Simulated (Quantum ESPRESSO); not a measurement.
# Which band structure is which?

MoSeS and WSeS in single layers of one structure, both from a PBE calculation by Quantum ESPRESSO. They differ in one element alone, Mo and W, which stand in one column of the periodic table. Each panel has its zero at its own valence-band top.

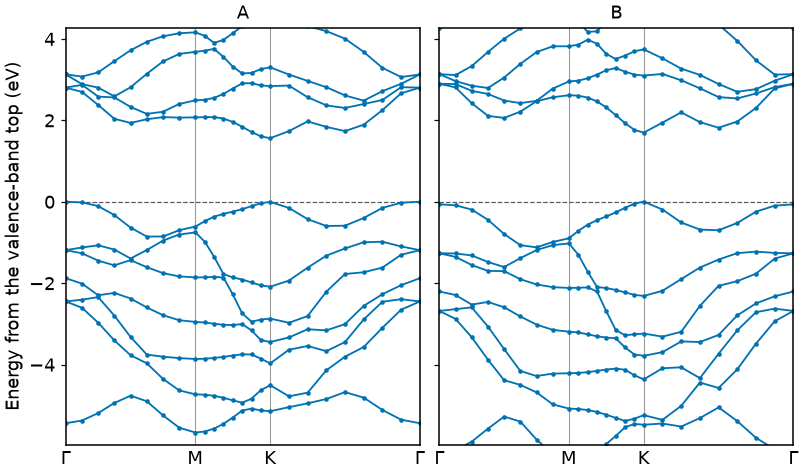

**Which panel shows which compound? The gap rises down the column in these runs.**

A is MoSeS and B is WSeS.

| compound | a (Å) | gap on the path (eV) | kind | valence top | conduction bottom |
| --- | --- | --- | --- | --- | --- |
| MoSeS | 3.25 | 1.56 | nearly direct | Γ | K |
| WSeS | 3.25 | 1.70 | direct | K | K |

MoSeS is nearly direct and WSeS is direct. Spin–orbit coupling is left out, which matters most for the heaviest of them.

Measured cost of this study's runs, whether or not they are used above (Quantum ESPRESSO's pw.x, PBE, 3 atoms, cutoff 104 Ry), on shared hosts:

| run | formula | k-mesh | hardware | wall time |
| --- | --- | --- | --- | --- |
| SCF | MoSeS | 12×12×1 | 8 MPI ranks of Arm Neoverse V2 | 27 s |
| bands at fixed density | MoSeS | – | 8 MPI ranks of Arm Neoverse V2 | 8.7 s |
| SCF | WSeS | 12×12×1 | 8 MPI ranks of Arm Neoverse N1 | 77 s |
| bands at fixed density | WSeS | – | 8 MPI ranks of Arm Neoverse N1 | 29 s |

Each time is that of one step. Some steps read the files of earlier runs, which need not all be listed here.

[This study's Quantum ESPRESSO runs used version 7.5.]
